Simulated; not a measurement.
# C2F3N (charge +1): geometry relaxation

System: C2F3N, charge +1, multiplicity 2.
Method: HSE06/x2c-SVPall, UKS, dispersion D4, sfX2C.

The geometry was optimised with HSE06-D4/x2c-SVPall. Figures and captions count atoms from 1; the log counts them from 0 in places.

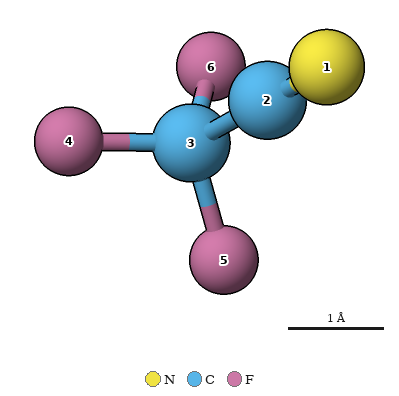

Fig. 1: The starting structure (ball-and-stick view, seen at a tilt; atoms are numbered from 1 in the order of the input). Bond lengths as drawn: C–C 1.49 Å, C–F 1.32 Å and C–N 1.15 Å.

**Input file**
```yaml
crystal:
  periodic: [false, false, false]
  atoms:
    - {symbol: N, position_ang: [1.078105, -1.671833, 0.920398]}
    - {symbol: C, position_ang: [0.535853, -0.782064, 0.424705]}
    - {symbol: C, position_ang: [-0.162803, 0.363435, -0.213539]}
    - {symbol: F, position_ang: [-1.270784, -0.054249, -0.804621]}
    - {symbol: F, position_ang: [0.621748, 0.924565, -1.119682]}
    - {symbol: F, position_ang: [-0.478296, 1.267500, 0.700025]}
basis:
  gaussian:
    orbitals: x2c-SVPall.json
total_charge: 1
magnetization:
  spin_polarized: true
  initial_magnetization: 1
hamiltonian:
  xc: {name: HSE06}
  dispersion: d4
relax: {}
```

Hardware: 1 thread of Arm Neoverse V2, 24 GiB of memory available, shared host.

Launch command:
```bash
dft run job.yaml --threads 1 --pin off --max-ram 2610MiB --events-out events.jsonl --progress --plain --runs-dir runs
```

**Output**
```
The last accepted step is kept in runs//last_step.txt (removed where the run ends without a failure and the disk answers)
Functional definition: HSE06
  name "HSE06"
  parameter a = 0.25
  parameter omega = 0.11/bohr
  exchange = pbe_x - a*pbe_x_sr(omega) + a*exact_x_sr(omega)
  correlation = pbe_c
915 factors; integrals over basis functions are off by at most 3.1e-4 eV
66 factors; integrals over basis functions are off by at most 2.0e-7 eV
mean field evaluation 1: about -11681.8839 eV, gradient 4.1e1 eV
mean field evaluation 2: about -11663.4392 eV, gradient 8.2e1 eV
mean field evaluation 4: about -11686.7229 eV, gradient 6.0e0 eV
mean field evaluation 8: about -11686.9495 eV, gradient 3.9e-1 eV
mean field evaluation 16: about -11686.9505 eV, gradient 1.5e-2 eV
mean field evaluation 32: about -11686.9549 eV, gradient 1.9e-4 eV
mean field evaluation 64: about -11686.8592 eV, gradient 5.2e-1 eV
mean field evaluation 96: about -11686.9549 eV, gradient 2.4e-7 eV
mean field evaluation 128: about -11686.9486 eV, gradient 1.2e-1 eV
mean field evaluation 160: about -11686.9162 eV, gradient 2.5e0 eV
mean field -11686.95494769 eV, -429.4876726251 hartree, gradient 2.6e-8 eV, S^2 0.756228; 16 other end points of the search recorded, 0 dependent functions left out
the calculation of the forces begins
reference -11686.95496145 eV, -429.4876731307 hartree; 23, 22 occupied and 61, 62 virtual orbitals, 915 factors
relax step   1: F+E_penalty+E_count = -11687.02187450 eV  Δ(F+E_penalty+E_count) = +0.000e0 eV  max|allowed force component| = 4.550e0 eV/Å  Δτ_max = 0.0000 Å  (943 SCF iters, accepted)
these checks for a lower state are left out or cut short: starts, cluster_reference, orbital_swaps, neighbouring_geometries, increment
915 factors; integrals over basis functions are off by at most 3.4e-4 eV
66 factors; integrals over basis functions are off by at most 2.0e-7 eV
mean field evaluation 192: about -11687.1525 eV, gradient 2.6e-1 eV
mean field -11687.23584166 eV, -429.4979952880 hartree, gradient 1.8e-9 eV, S^2 0.752426; 1 other end points of the search recorded, 0 dependent functions left out
[... from here on the field's lines of each further geometry are left out, up to the last ...]
relax step   2: F+E_penalty+E_count = -11687.30259578 eV  Δ(F+E_penalty+E_count) = -2.807e-1 eV  max|allowed force component| = 1.783e0 eV/Å  Δτ_max = 0.0417 Å  (254 SCF iters, accepted)
relax step   3: F+E_penalty+E_count = -11687.36293047 eV  Δ(F+E_penalty+E_count) = -6.033e-2 eV  max|allowed force component| = 6.428e-1 eV/Å  Δτ_max = 0.0370 Å  (143 SCF iters, accepted)
relax step   4: F+E_penalty+E_count = -11687.37695485 eV  Δ(F+E_penalty+E_count) = -1.402e-2 eV  max|allowed force component| = 6.595e-1 eV/Å  Δτ_max = 0.0315 Å  (134 SCF iters, accepted)
relax step   5: F+E_penalty+E_count = -11687.38374110 eV  Δ(F+E_penalty+E_count) = -6.786e-3 eV  max|allowed force component| = 6.079e-1 eV/Å  Δτ_max = 0.0852 Å  (79 SCF iters, accepted)
relax step   6: F+E_penalty+E_count = -11687.39137350 eV  Δ(F+E_penalty+E_count) = -7.632e-3 eV  max|allowed force component| = 2.059e-1 eV/Å  Δτ_max = 0.0328 Å  (73 SCF iters, accepted)
relax step   7: F+E_penalty+E_count = -11687.39479569 eV  Δ(F+E_penalty+E_count) = -3.422e-3 eV  max|allowed force component| = 9.532e-2 eV/Å  Δτ_max = 0.0293 Å  (105 SCF iters, accepted)
relax step   8: F+E_penalty+E_count = -11687.39541666 eV  Δ(F+E_penalty+E_count) = -6.210e-4 eV  max|allowed force component| = 9.550e-2 eV/Å  Δτ_max = 0.0056 Å  (78 SCF iters, accepted)
relax step   9: F+E_penalty+E_count = -11687.39550573 eV  Δ(F+E_penalty+E_count) = -8.907e-5 eV  max|allowed force component| = 8.170e-2 eV/Å  Δτ_max = 0.0063 Å  (55 SCF iters, accepted)
relax step  10: F+E_penalty+E_count = -11687.39584403 eV  Δ(F+E_penalty+E_count) = -3.383e-4 eV  max|allowed force component| = 1.955e-2 eV/Å  Δτ_max = 0.0071 Å  (49 SCF iters, accepted)
relax step  11: F+E_penalty+E_count = -11687.39603310 eV  Δ(F+E_penalty+E_count) = -1.891e-4 eV  max|allowed force component| = 3.226e-2 eV/Å  Δτ_max = 0.0060 Å  (68 SCF iters, accepted)
relax step  12: F+E_penalty+E_count = -11687.39623223 eV  Δ(F+E_penalty+E_count) = -1.991e-4 eV  max|allowed force component| = 2.291e-2 eV/Å  Δτ_max = 0.0112 Å  (72 SCF iters, accepted)
relax step  13: F+E_penalty+E_count = -11687.38615256 eV  Δ(F+E_penalty+E_count) = +1.008e-2 eV  max|allowed force component| = 8.705e-1 eV/Å  Δτ_max = 0.0159 Å  (75 SCF iters, rejected (line search))
relax step  14: F+E_penalty+E_count = -11687.39621285 eV  Δ(F+E_penalty+E_count) = +1.938e-5 eV  max|allowed force component| = 4.651e-2 eV/Å  Δτ_max = 0.0068 Å  (76 SCF iters, rejected (line search))
the calculation of the forces begins
reference -11687.32962701 eV, -429.5014418361 hartree; 23, 22 occupied and 61, 62 virtual orbitals, 915 factors
relax step  15: F+E_penalty+E_count = -11687.39627942 eV  Δ(F+E_penalty+E_count) = -4.719e-5 eV  max|allowed force component| = 6.677e-3 eV/Å  Δτ_max = 0.0033 Å  (60 SCF iters, accepted)
915 factors; integrals over basis functions are off by at most 3.5e-4 eV
66 factors; integrals over basis functions are off by at most 2.0e-7 eV
mean field evaluation 384: about -11664.9653 eV, gradient 7.7e1 eV
mean field evaluation 416: about -11687.3296 eV, gradient 1.8e-5 eV
```

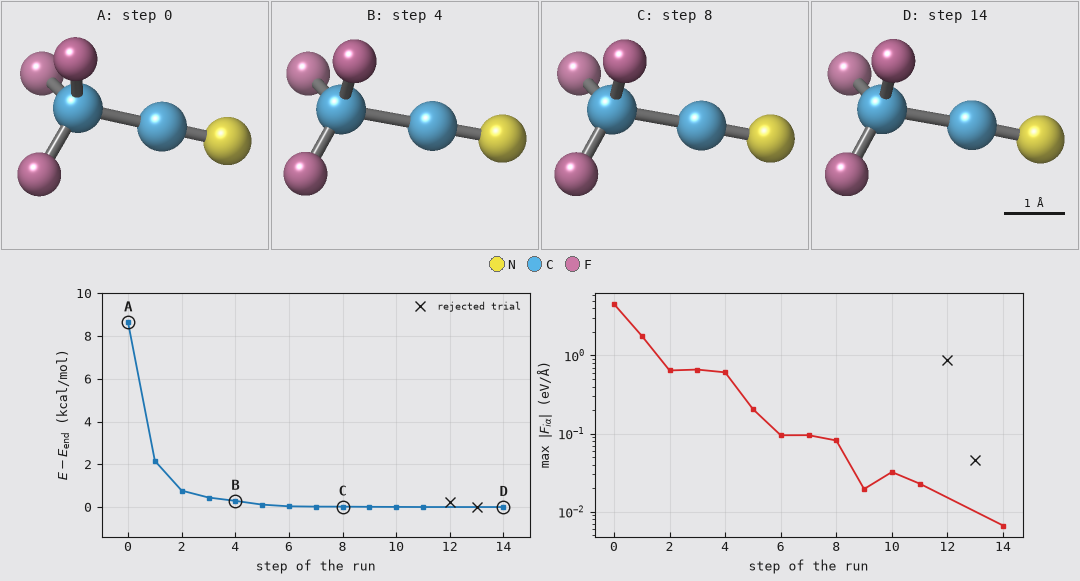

Fig. 2: Frames of the relaxation (ball-and-stick view, seen at a tilt) above the curves, on which the letters mark them (the first geometry is step 0 here and step 1 in the log).

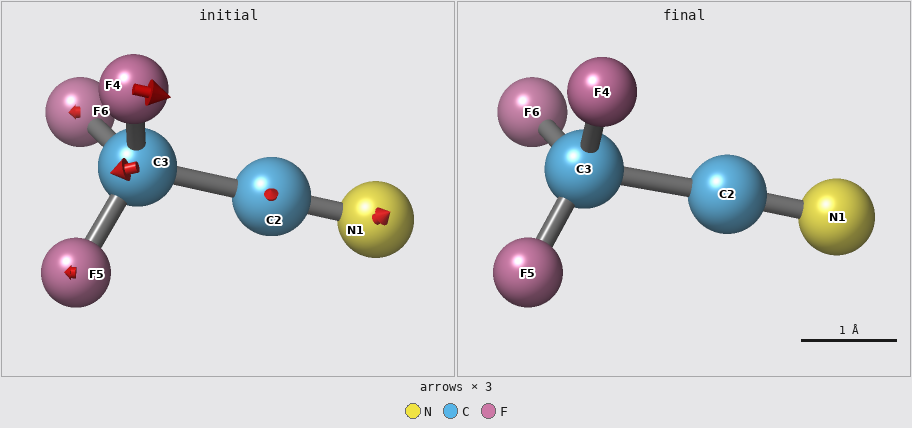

Fig. 3: Before (left) and after (right) the relaxation, at one scale (ball-and-stick view, seen at a tilt). The red arrows give the displacements, magnified 3 times. After 14 geometry steps the energy has fallen by 8.63 kcal/mol. The largest force component goes from 4.6 to 0.0067 eV/Å. The line search rejected the trial steps at points 12, 13 (counted from 0) and went back. F4 moves most after the best rigid fit: 0.14 Å. By element the largest moves are F 0.14 Å, C 0.10 Å, N 0.07 Å. Among the contacts that change: C2–C3 1.486 → 1.555 Å, N1–C2 1.154 → 1.204 Å, C3–F5 1.323 → 1.284 Å, C3–F4 1.323 → 1.331 Å. Among the angles that change: C2–C3–F4 110.0° → 96.3°, F5–C3–F6 108.9° → 113.7°, F4–C3–F5 108.9° → 112.3°. (Atoms are counted from 1 in the order of the input.)

```
mean field -11687.32961311 eV, -429.5014413252 hartree, gradient 8.2e-6 eV, S^2 0.758808; 5 other end points of the search recorded, 0 dependent functions left out
the calculation of the forces begins
reference -11687.32962701 eV, -429.5014418361 hartree; 23, 22 occupied and 61, 62 virtual orbitals, 915 factors
Total energy: -11687.39629333 eV, -429.5038917780 hartree
Relativity: scalar
Atom 0 at     1.052509    -1.735217     0.916765 Å, force    -0.000032     0.002675    -0.000531 eV/Å
Atom 1 at     0.503901    -0.792406     0.407410 Å, force     0.001457    -0.006677     0.002323 eV/Å
Atom 2 at    -0.152539     0.466737    -0.226775 Å, force    -0.001539    -0.000322    -0.001085 eV/Å
Atom 3 at    -1.205316    -0.162464    -0.744645 Å, force    -0.000958     0.000249    -0.000576 eV/Å
Atom 4 at     0.611648     0.964159    -1.130837 Å, force     0.002168     0.001621    -0.002832 eV/Å
Atom 5 at    -0.486380     1.306544     0.685368 Å, force    -0.001095     0.002453     0.002701 eV/Å
Dipole moment:     0.265844    -0.562607     0.266778 e Å
```

**Trajectory as extended XYZ (Å, eV, eV/Å), 15 frames, from step=1 to step=15**
```
6
Properties=species:S:1:pos:R:3:forces:R:3 step=1 energy=-11687.02188
N     1.0781   -1.6718    0.9204    2.5126  -4.5500   2.3774
C     0.5359   -0.7821    0.4247   -2.0127   4.0628  -1.9838
C    -0.1628    0.3634   -0.2135   -1.7792   2.8547  -1.6123
F    -1.2708   -0.0542   -0.8046    0.7297  -0.4860   0.5326
F     0.6217    0.9246   -1.1197    0.0265  -0.8634   0.7541
F    -0.4783    1.2675    0.7000    0.5231  -1.0181  -0.0680
6
Properties=species:S:1:pos:R:3:forces:R:3 step=2 energy=-11687.30260
N     1.0840   -1.6973    0.9287    0.3122  -0.5872   0.2993
C     0.5317   -0.7587    0.4178   -0.0350  -0.1588   0.0067
C    -0.1812    0.3966   -0.2309   -0.7735   1.7826  -0.7990
F    -1.2692   -0.0734   -0.8001    0.5149  -0.1913   0.3473
F     0.6325    0.9176   -1.1192   -0.2247  -0.3555   0.4312
F    -0.4739    1.2625    0.7109    0.2062  -0.4898  -0.2856
6
Properties=species:S:1:pos:R:3:forces:R:3 step=3 energy=-11687.36293
N     1.0808   -1.7215    0.9312   -0.1384   0.2514  -0.1318
C     0.5336   -0.7640    0.4199    0.1931  -0.6428   0.2391
C    -0.1897    0.4307   -0.2423    0.0814   0.5147  -0.0480
F    -1.2533   -0.0938   -0.7866    0.0400  -0.0800   0.0399
F     0.6285    0.9256   -1.1208   -0.1685   0.0040   0.0843
F    -0.4761    1.2702    0.7059   -0.0076  -0.0472  -0.1835
6
Properties=species:S:1:pos:R:3:forces:R:3 step=4 energy=-11687.37695
N     1.0710   -1.7400    0.9287   -0.2214   0.4623  -0.2214
C     0.5328   -0.7732    0.4212    0.1760  -0.6595   0.2331
C    -0.1809    0.4460   -0.2398    0.2310   0.3209   0.0742
F    -1.2353   -0.1149   -0.7717   -0.0973  -0.1443  -0.0317
F     0.6179    0.9432   -1.1247   -0.0464   0.0107  -0.0251
F    -0.4818    1.2863    0.6936   -0.0419   0.0099  -0.0291
6
Properties=species:S:1:pos:R:3:forces:R:3 step=5 energy=-11687.38374
N     1.0410   -1.7718    0.9166   -0.3092   0.6079  -0.3008
C     0.5231   -0.7932    0.4193    0.1783  -0.2283   0.1488
C    -0.1531    0.4833   -0.2303    0.0660  -0.4733   0.1364
F    -1.1923   -0.1779   -0.7339   -0.0063   0.0562  -0.0154
F     0.5987    0.9832   -1.1355    0.1342  -0.0113  -0.1472
F    -0.4935    1.3237    0.6710   -0.0630   0.0488   0.1783
6
Properties=species:S:1:pos:R:3:forces:R:3 step=6 energy=-11687.39137
N     1.0493   -1.7516    0.9178   -0.0025   0.1047  -0.0210
C     0.5261   -0.7833    0.4192   -0.0988  -0.0848  -0.0445
C    -0.1628    0.4653   -0.2327    0.2059  -0.0216   0.1226
F    -1.2085   -0.1532   -0.7482   -0.1029  -0.0988  -0.0445
F     0.6072    0.9644   -1.1297    0.0754   0.0238  -0.1341
F    -0.4876    1.3058    0.6809   -0.0771   0.0767   0.1215
6
Properties=species:S:1:pos:R:3:forces:R:3 step=7 energy=-11687.39480
N     1.0358   -1.7537    0.9102   -0.0210   0.0953  -0.0302
C     0.5188   -0.7830    0.4147   -0.0163  -0.0396  -0.0047
C    -0.1484    0.4707   -0.2252    0.0236   0.0189   0.0168
F    -1.1938   -0.1751   -0.7353   -0.0542  -0.0614  -0.0221
F     0.6034    0.9735   -1.1347    0.0742  -0.0191  -0.0459
F    -0.4920    1.3149    0.6775   -0.0063   0.0059   0.0862
6
Properties=species:S:1:pos:R:3:forces:R:3 step=8 energy=-11687.39542
N     1.0352   -1.7483    0.9087   -0.0039   0.0545  -0.0125
C     0.5152   -0.7809    0.4122   -0.0267  -0.0537  -0.0065
C    -0.1472    0.4711   -0.2243   -0.0270  -0.0185  -0.0203
F    -1.1966   -0.1793   -0.7361    0.0955   0.0598   0.0459
F     0.6078    0.9712   -1.1349   -0.0353  -0.0188   0.0223
F    -0.4906    1.3136    0.6818   -0.0027  -0.0234  -0.0289
6
Properties=species:S:1:pos:R:3:forces:R:3 step=9 energy=-11687.39551
N     1.0338   -1.7453    0.9073    0.0151   0.0033   0.0084
C     0.5111   -0.7812    0.4096    0.0146  -0.0410   0.0186
C    -0.1466    0.4716   -0.2242    0.0692   0.0174   0.0517
F    -1.1916   -0.1813   -0.7328   -0.0817  -0.0024  -0.0484
F     0.6079    0.9703   -1.1348   -0.0146   0.0188  -0.0039
F    -0.4908    1.3132    0.6822   -0.0025   0.0040  -0.0264
6
Properties=species:S:1:pos:R:3:forces:R:3 step=10 energy=-11687.39584
N     1.0374   -1.7452    0.9095    0.0187   0.0013   0.0111
C     0.5121   -0.7830    0.4106   -0.0181  -0.0195  -0.0076
C    -0.1474    0.4701   -0.2243    0.0048   0.0163  -0.0020
F    -1.1955   -0.1764   -0.7361   -0.0112  -0.0034  -0.0062
F     0.6076    0.9698   -1.1343    0.0044   0.0015  -0.0002
F    -0.4903    1.3121    0.6818    0.0015   0.0039   0.0050
6
Properties=species:S:1:pos:R:3:forces:R:3 step=11 energy=-11687.39603
N     1.0422   -1.7424    0.9119   -0.0019   0.0215  -0.0052
C     0.5086   -0.7868    0.4092    0.0071  -0.0237   0.0089
C    -0.1487    0.4690   -0.2249    0.0039   0.0323  -0.0039
F    -1.1982   -0.1734   -0.7383   -0.0053   0.0057  -0.0045
F     0.6086    0.9695   -1.1327    0.0034  -0.0197  -0.0066
F    -0.4886    1.3116    0.6821   -0.0071  -0.0161   0.0114
6
Properties=species:S:1:pos:R:3:forces:R:3 step=12 energy=-11687.39623
N     1.0503   -1.7374    0.9159   -0.0102   0.0229  -0.0105
C     0.5051   -0.7915    0.4079    0.0084  -0.0177   0.0085
C    -0.1517    0.4671   -0.2264   -0.0053   0.0147  -0.0067
F    -1.2040   -0.1652   -0.7433    0.0130   0.0091   0.0060
F     0.6108    0.9661   -1.1310    0.0010  -0.0161  -0.0054
F    -0.4866    1.3082    0.6842   -0.0069  -0.0130   0.0082
6
Properties=species:S:1:pos:R:3:forces:R:3 step=13 energy=-11687.38615 accepted=F
N     1.0491   -1.7220    0.9123    0.5597  -0.8705   0.5030
C     0.5057   -0.7896    0.4081   -0.5915   0.7355  -0.4989
C    -0.1574    0.4675   -0.2302    0.1844  -0.2263   0.1768
F    -1.2075   -0.1610   -0.7462   -0.0616   0.0202  -0.0432
F     0.6164    0.9550   -1.1273    0.0031   0.1593  -0.1474
F    -0.4825    1.2975    0.6907   -0.0940   0.1819   0.0096
6
Properties=species:S:1:pos:R:3:forces:R:3 step=14 energy=-11687.39621 accepted=F
N     1.0556   -1.7346    0.9185    0.0048  -0.0105   0.0053
C     0.5029   -0.7955    0.4075   -0.0142   0.0465  -0.0194
C    -0.1537    0.4673   -0.2277    0.0097  -0.0433   0.0175
F    -1.2065   -0.1595   -0.7459   -0.0147  -0.0055  -0.0079
F     0.6118    0.9637   -1.1308    0.0095   0.0056  -0.0004
F    -0.4862    1.3060    0.6857    0.0050   0.0072   0.0050
6
Properties=species:S:1:pos:R:3:forces:R:3 step=15 energy=-11687.39628
N     1.0525   -1.7352    0.9168    0.0000   0.0027  -0.0005
C     0.5039   -0.7924    0.4074    0.0015  -0.0067   0.0023
C    -0.1525    0.4667   -0.2268   -0.0015  -0.0003  -0.0011
F    -1.2053   -0.1625   -0.7446   -0.0010   0.0002  -0.0006
F     0.6116    0.9642   -1.1308    0.0022   0.0016  -0.0028
F    -0.4864    1.3065    0.6854   -0.0011   0.0025   0.0027
```

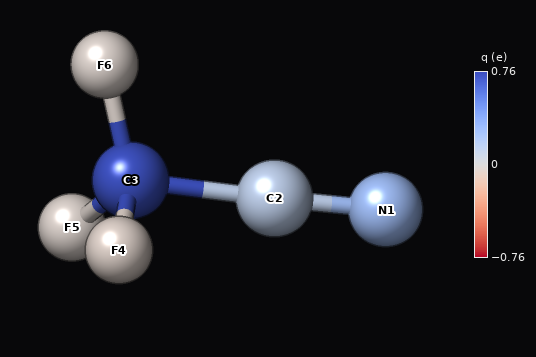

Fig. 4: Mulliken charges, as the colour of each atom (ball-and-stick view, seen at a tilt; atoms are numbered from 1 in the order of the input). By element: N +0.27, C +0.13 to +0.73 and F −0.05 to −0.04 e.

**Summary**

| quantity | value |
| --- | --- |
| outcome | converged |
| total energy | −429.503892 hartree |
| SCF energy | −429.501442 hartree |
| dispersion energy | −0.002450 hartree |
| basis functions | 84 |
| largest force | 0.007 eV/Å |
| ⟨S²⟩ | 0.759 |
| SCF solution under orbital rotations | stable |
| wall time | 3 min |
| peak memory | 0.26 GiB |
